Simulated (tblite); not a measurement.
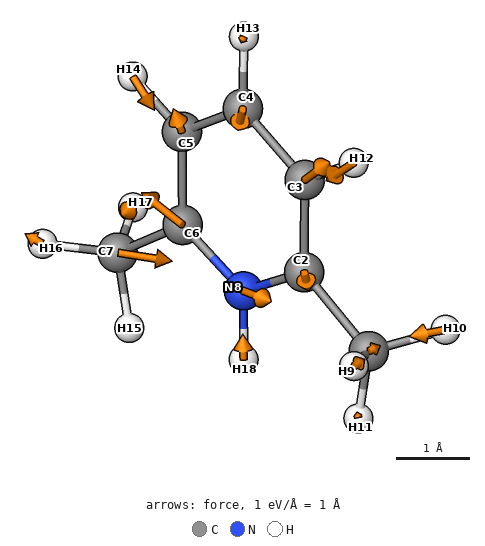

Starting geometry of C7H10N (charge +1) with the computed forces as orange arrows. A ball-and-stick model, seen from a free direction.

Computed with GFN2-xTB geometry optimisation, gas phase (tblite). 

Q: Is this structure relaxed? If not, where do the atoms go?

A: It isn't relaxed: the largest force vector, on a C atom, is 0.92 eV/Å. The final displacements follow the starting forces only in part (cosine between the two patterns 0.67). The energy falls by 0.056 eV in 13 geometry steps. The largest move after the best rigid fit is that of an H atom, 0.030 Å. Largest moves by element: H 0.030 Å, N 0.022 Å, C 0.019 Å. Some distances before and after: C–H 1.101 → 1.078 Å, C–C 1.498 → 1.481 Å, C–N 1.359 → 1.346 Å, C–H 1.079 → 1.090 Å.

Timing: the GFN2-xTB geometry optimisation behind this (18 atoms in its input) took 0.08 s (wall time) on one thread of Arm Neoverse V1, with a peak memory of 0.18 GiB. The host was shared with other jobs, which can slow a run.
